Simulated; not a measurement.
# Tetragonal SnO 3 layers from above and from the side

Tetragonal SnO 3 layers; a = 3.833 Å in the plane. Cell and atoms were relaxed with PBE with D3(BJ) dispersion.

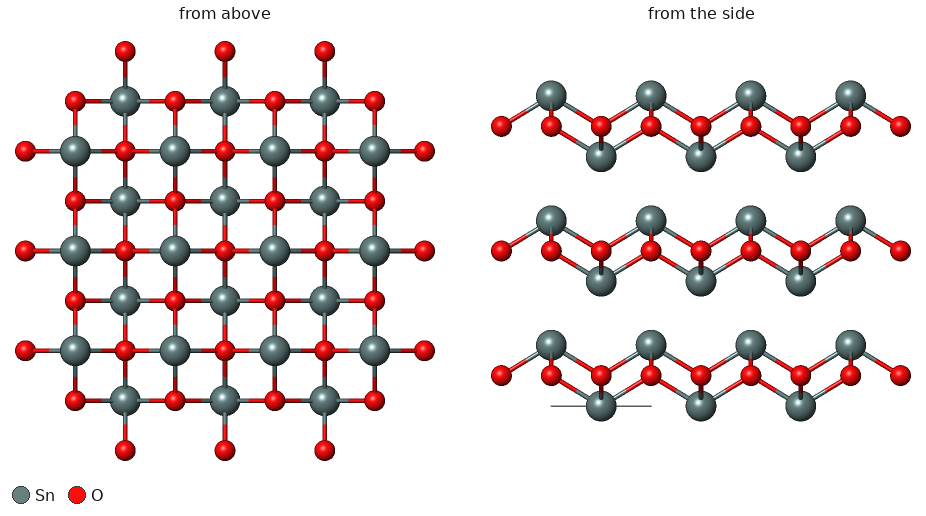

Three layers lie on one another. The gap between them, from the highest nuclei of one to the lowest of the next, measures 2.46 Å, and no bonds cross it. The closest atoms on its two sides are 3.66 Å apart. Around each Sn lie four O, 2.24–2.25 Å away.

Measured cost: 2.7 min on 4 threads of Arm Neoverse V1, shared host (cell relaxation, PBE-D3(BJ), SnO, 12 atoms, k-mesh 8×8×1, cutoff 420 eV).
